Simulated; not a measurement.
## SiNH5SF2: frequency calculation

SiNH5SF2, computed with RHF/6-31G*.

It belongs to a series of runs on one base structure; here: vibrations at the highest image of the band. Figures and captions count atoms from 1; the log counts them from 0 in places.

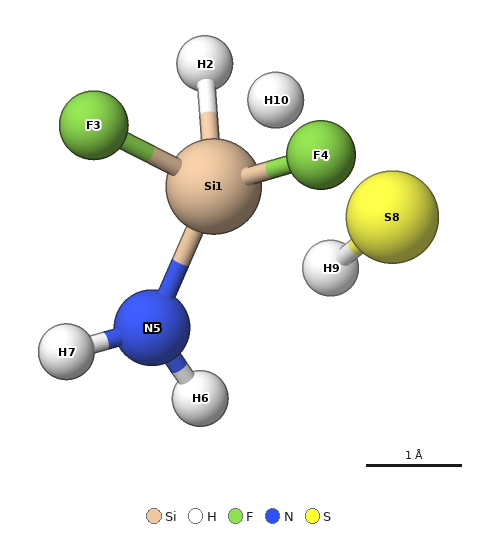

*The input geometry (ball-and-stick view, seen at a tilt; atoms are numbered from 1 in the order of the input).*

Bond lengths as drawn: F–Si 1.57 to 1.60 Å, H–N 0.99 to 1.00 Å, H–S 1.33 Å, H–Si 1.64 Å and N–Si 1.67 Å.

## Input
```yaml
crystal:
  periodic: [false, false, false]
  atoms:
    - { symbol: Si, position_ang: [-0.288965, -0.10015, -0.037723] }
    - { symbol: H, position_ang: [-0.128964, -0.085518, 1.596819] }
    - { symbol: F, position_ang: [1.290333, -0.338599, -0.061189] }
    - { symbol: F, position_ang: [-0.347934, 1.406315, -0.493357] }
    - { symbol: "N", position_ang: [-0.781136, -1.462807, -0.870197] }
    - { symbol: H, position_ang: [-1.72005, -1.655924, -1.135572] }
    - { symbol: H, position_ang: [-0.097324, -2.054919, -1.293323] }
    - { symbol: S, position_ang: [-2.613841, 0.277736, 0.82634] }
    - { symbol: H, position_ang: [-2.975767, -0.967292, 1.119634] }
    - { symbol: H, position_ang: [-1.032852, 0.084858, 1.567765] }
basis:
  gaussian: { orbitals: "6-31G*" }
hamiltonian:
  xc: hf
phonons: {}
```

Run on 1 thread of Arm Neoverse V1, 24 GiB of memory available, shared host.

Run as:
```bash
dft run input.yaml --threads 1 --pin off --max-ram 2048MiB --backend cpu --events-out ev --progress --plain --runs-dir out
```

## The program's output
```
Engine: dft, aarch64-unknown-linux-gnu
Functional definition: HF
  exchange = exact_x
  correlation = 0
951 factors; integrals over basis functions are off by at most 6.4e-4 eV
mean field evaluation 1: about -25648.5358 eV, gradient 4.3e1 eV
mean field evaluation 2: about -25648.6261 eV, gradient 4.3e1 eV
mean field evaluation 4: about -25652.3771 eV, gradient 2.8e0 eV
mean field evaluation 8: about -25652.4074 eV, gradient 2.1e-1 eV
mean field -25652.40760882 eV, -942.7085917977 hartree, gradient 2.5e-5 eV, S^2 0.000000; 0 other end points of the search recorded, 0 dependent functions left out
the calculation of the forces begins
reference -25652.40760882 eV, -942.7085917977 hartree; 30, 30 occupied and 63, 63 virtual orbitals, 951 factors
these checks for a lower state are left out or cut short: stability, starts, cluster_reference, orbital_swaps, neighbouring_geometries, increment
951 factors; integrals over basis functions are off by at most 6.4e-4 eV
mean field evaluation 16: about -25652.4075 eV, gradient 3.7e-4 eV
mean field -25652.40748081 eV, -942.7085870934 hartree, gradient 2.7e-6 eV, S^2 0.000000; 0 other end points of the search recorded, 0 dependent functions left out
[... from here on the field's lines of each further geometry are left out, up to the last ...]
the calculation of the forces begins
reference -25652.40758784 eV, -942.7085910266 hartree; 30, 30 occupied and 63, 63 virtual orbitals, 951 factors
these checks for a lower state are left out or cut short: stability, starts, cluster_reference, orbital_swaps, neighbouring_geometries, increment
951 factors; integrals over basis functions are off by at most 6.4e-4 eV
mean field -25652.40758634 eV, -942.7085909718 hartree, gradient 1.6e-6 eV, S^2 0.000000; 0 other end points of the search recorded, 0 dependent functions left out
the calculation of the forces begins
reference -25652.40758634 eV, -942.7085909718 hartree; 30, 30 occupied and 63, 63 virtual orbitals, 951 factors
WARN: phonons: modes at or below zero, which the zero-point energy, F, S and C_V leave out: 1, the lowest at -1497.71 cm⁻¹. A minimum has none, and a first-order saddle one
Total energy: -25652.40760882 eV, -942.7085917977 hartree
Atom 0 at    -0.288965    -0.100150    -0.037723 Å, force    -0.003614    -0.006720    -0.001946 eV/Å
Atom 1 at    -0.128964    -0.085518     1.596819 Å, force     0.000929    -0.001515    -0.004250 eV/Å
Atom 2 at     1.290333    -0.338599    -0.061189 Å, force     0.000947     0.001580     0.000915 eV/Å
Atom 3 at    -0.347934     1.406315    -0.493357 Å, force     0.001234     0.001147    -0.000193 eV/Å
Atom 4 at    -0.781136    -1.462807    -0.870197 Å, force     0.000472     0.005000     0.005339 eV/Å
Atom 5 at    -1.720050    -1.655924    -1.135572 Å, force     0.002658    -0.000670    -0.000352 eV/Å
Atom 6 at    -0.097324    -2.054919    -1.293323 Å, force    -0.001894     0.001371     0.000918 eV/Å
Atom 7 at    -2.613841     0.277736     0.826340 Å, force    -0.001949     0.000710    -0.000414 eV/Å
Atom 8 at    -2.975767    -0.967292     1.119634 Å, force    -0.000246    -0.000180    -0.000298 eV/Å
Atom 9 at    -1.032852     0.084858     1.567765 Å, force     0.001461    -0.000723     0.000280 eV/Å
Dipole moment:     0.053480    -0.713847    -0.028283 e Å
Vibrations: -1497.71 162.38 214.58 257.18 323.64 342.47 400.29 433.32 485.50 565.84 629.98 702.79 857.11 903.48 1011.24 1097.40 1214.06 1346.34 1718.34 1750.52 2113.27 2892.50 3813.14 3936.91 cm⁻¹, zero-point energy 1.684467 eV
```

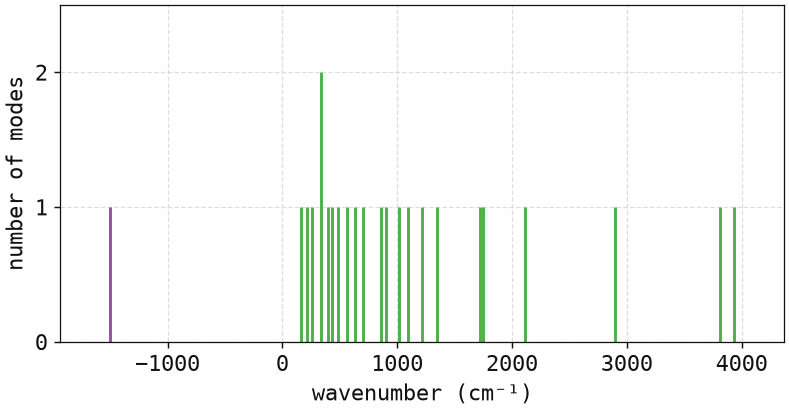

*Harmonic vibrational wavenumbers from the force constants; neighbouring modes closer than 25 cm⁻¹ are counted in one stick, and imaginary ones are drawn at negative wavenumbers.*

24 modes from 1498i to 3937 cm⁻¹, 1 imaginary beyond 8i (1498i cm⁻¹): a first-order saddle point, if the geometry is stationary.

## Results in brief

- outcome: converged
- total energy: −25652.4076 eV
- mean-field energy: −25652.4076 eV
- largest force (length of the vector): 0.008 eV/Å
- wall time: 1.9 min
- peak memory: 0.18 GiB
